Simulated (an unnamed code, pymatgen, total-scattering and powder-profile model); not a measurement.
# Nanoparticles of NaAgBr₃: total scattering

```cif
data_sample
_cell_length_a 5.31888
_cell_length_b 5.31888
_cell_length_c 5.31888
_cell_angle_alpha 90.0000
_cell_angle_beta 90.0000
_cell_angle_gamma 90.0000
_space_group_name_H-M_alt 'Pm-3m'
_space_group_IT_number 221
loop_
_space_group_symop_operation_xyz
  'x,y,z'
  '-x,-y,-z'
  '-y,x,z'
  'y,-x,-z'
  '-x,-y,z'
  'x,y,-z'
  'y,-x,z'
  '-y,x,-z'
  'x,-y,-z'
  '-x,y,z'
  '-y,-x,-z'
  'y,x,z'
  '-x,y,-z'
  'x,-y,z'
  'y,x,-z'
  '-y,-x,z'
  'z,x,y'
  '-z,-x,-y'
  'z,-y,x'
  '-z,y,-x'
  'z,-x,-y'
  '-z,x,y'
  'z,y,-x'
  '-z,-y,x'
  '-z,x,-y'
  'z,-x,y'
  '-z,-y,-x'
  'z,y,x'
  '-z,-x,y'
  'z,x,-y'
  '-z,y,x'
  'z,-y,-x'
  'y,z,x'
  '-y,-z,-x'
  'x,z,-y'
  '-x,-z,y'
  '-y,z,-x'
  'y,-z,x'
  '-x,z,y'
  'x,-z,-y'
  '-y,-z,x'
  'y,z,-x'
  '-x,-z,-y'
  'x,z,y'
  'y,-z,-x'
  '-y,z,x'
  'x,-z,y'
  '-x,z,-y'
loop_
_atom_site_label
_atom_site_type_symbol
_atom_site_fract_x
_atom_site_fract_y
_atom_site_fract_z
_atom_site_occupancy
  Ag1 Ag 0.000000 0.000000 0.000000 1
  Br1 Br 0.000000 0.500000 0.000000 1
  Na1 Na 0.500000 0.500000 0.500000 1
```

A made-up structure: cell and coordinates come from a r2SCAN relaxation of a made-up starting structure.

The strongest bulk X-ray lines for comparison, Q = 2π/d in Å⁻¹: 1.181 (100), 1.671 (110), 2.046 (111), 2.363 (200), 2.641 (210), 3.341 (220), 3.544 (221+300), 3.918 (311), 4.092 (222), 4.259 (320), 4.725 (400), 4.871 (410+322), 5.283 (420), 5.413 (421).

Particles are cut from the crystal about its first atom and not relaxed, so they need not be stoichiometric, and a nominal size takes in whole layers of atoms alone. The x-ray intensity is calculated by the Debye equation, I(Q) = Σ fi fj sin(Qr)/(Qr), with B = 0.92 Å², in vacuum. Maxima above Q = 0.8 Å⁻¹ and a tenth of the highest that stand out by 2 % of it or more (shoulders and weak bumps aren't listed), 20 at most, are given as Q in Å⁻¹ (height with the highest as 100, FWHM above the lower neighbouring dip in Å⁻¹, a dash where overlap or the end of the range hides it). Those well below the first Bragg line are fringes of the particle's shape; in small particles that line itself broadens and may shift down.

A plate (diameter 25.6 Å, thickness along c 5.6 Å), Ag21Br74Na32, 127 atoms:

1.20 (100, 0.22), 2.03 (47, -), 2.37 (100, 0.29), 3.35 (65, 0.31), 3.90 (38, -), 5.28 (40, 0.26), 7.04 (21, 0.44).

A plate (diameter 32 Å, thickness along c 7 Å), Ag29Br110Na64, 203 atoms:

1.20 (78, 0.22), 2.05 (46, -), 2.38 (100, 0.18), 2.65 (46, -), 3.35 (61, 0.25), 3.91 (36, -), 4.78 (26, -), 5.28 (37, 0.23), 7.04 (18, -), 7.48 (17, 0.18).

A plate (diameter 38.4 Å, thickness along c 8.4 Å), Ag45Br170Na88, 303 atoms:

1.20 (87, 0.17), 1.68 (24, -), 2.09 (37, -), 2.38 (100, 0.16), 2.65 (45, -), 3.35 (58, 0.20), 3.91 (31, -), 4.76 (23, -), 5.29 (34, 0.19), 7.05 (16, -), 7.49 (15, 0.16).

Another particle, a sphere, gives: 1.16 (81, 0.46), 2.38 (100, 0.59), 3.36 (82, 0.38), 4.05 (44, -), 4.81 (32, -), 5.29 (47, 0.30), 5.80 (33, -), 7.04 (24, 0.31), 7.53 (21, -), 8.78 (16, -).

Q (Å⁻¹), I per atom and a bar:
```
     0.50        653 #############
     0.69        577 ###########
     0.88        444 ########
     1.07        984 ######################
     1.26        928 #####################
     1.48        349 #####
     1.68        224 ##
     1.87        422 #######
     2.06        630 #############
     2.25       1150 ###########################
     2.44       1282 ##############################
     2.63        928 #####################
     2.82        480 #########
     3.01        267 ###
     3.20        713 ###############
     3.42       1019 #######################
     3.61        568 ###########
     3.80        399 #######
     3.99        559 ###########
     4.19        496 #########
     4.38        295 ####
     4.57        276 ###
     4.76        412 #######
     4.95        381 ######
     5.14        481 #########
     5.36        573 ###########
     5.55        340 #####
     5.74        413 #######
     5.93        350 #####
     6.12        249 ###
     6.31        259 ###
     6.51        242 ###
     6.70        263 ###
     6.89        280 ####
     7.08        311 ####
     7.30        247 ###
     7.49        272 ###
     7.68        256 ###
     7.87        234 ##
     8.06        190 #
     8.25        180 #
     8.44        203 ##
     8.63        203 ##
     8.82        204 ##
     9.02        172 #
     9.24        147 
     9.43        145 
     9.62        165 #
     9.81        166 #
    10.00        151
```

**Question.** How large is it?

Scherrer's relation in Q reads D ≈ 2π × 0.9/ΔQ. The narrowest strong maximum with a readable width, at 5.29 Å⁻¹ with ΔQ = 0.30 Å⁻¹, gives 19 Å. That is rough: merged lines widen a maximum, a width read above overlapping tails runs narrow, and for a sphere the mean column length is 3/4 of the diameter; in other shapes each line measures the size along its own normal. The particle was a sphere (diameter 20 Å), Ag27Br84Na32, 143 atoms.

Small-angle scattering of one of these particles (intensity per atom):

```
Q (Å⁻¹)         I
  0.020  1.69e+05
  0.024  1.68e+05
  0.029  1.66e+05
  0.036  1.63e+05
  0.043  1.59e+05
  0.053  1.53e+05
  0.064  1.44e+05
  0.078  1.32e+05
  0.094  1.16e+05
  0.115  9.67e+04
  0.139  7.38e+04
  0.169  5.02e+04
  0.205  3.02e+04
  0.249  1.72e+04
  0.303  1.11e+04
  0.367  7.15e+03
  0.446  3.64e+03
  0.542  2.02e+03
  0.658       898
  0.798       335
  0.969       199
  1.177  1.14e+03
  1.429       185
```

Q: What does the Guinier range give?

ln I against Q² below Q Rg ≈ 1.1 gives Rg = 11.5 Å (from the coordinates, 11.5 Å). It is the plate (diameter 32 Å, thickness along c 7 Å).

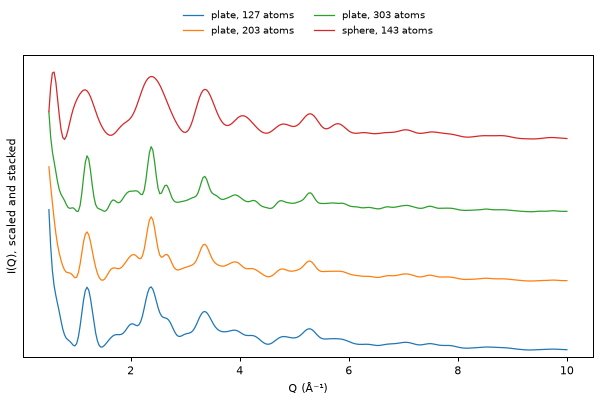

Wall times in the study that this comes from, which may hold more runs than are used here (NaAgBr3), all on 4 threads of AMD EPYC 9B45 (Zen 5), shared host:

| program | run | level | atoms | k-mesh | cutoff | wall time |
| --- | --- | --- | --- | --- | --- | --- |
| pymatgen | X-ray powder pattern | – | – | – | – | 0.83 s |
| unnamed code | cell relaxation | r2SCAN | 5 | 6×6×6 | 500 eV | 5.7 s |

[Logs are printed without paths, hosts, clocks, repeated set-up lines and the standing remarks that a program may print on its own settings, such as how far it seeks lower states.]

[A formula made up here can match a known compound.]
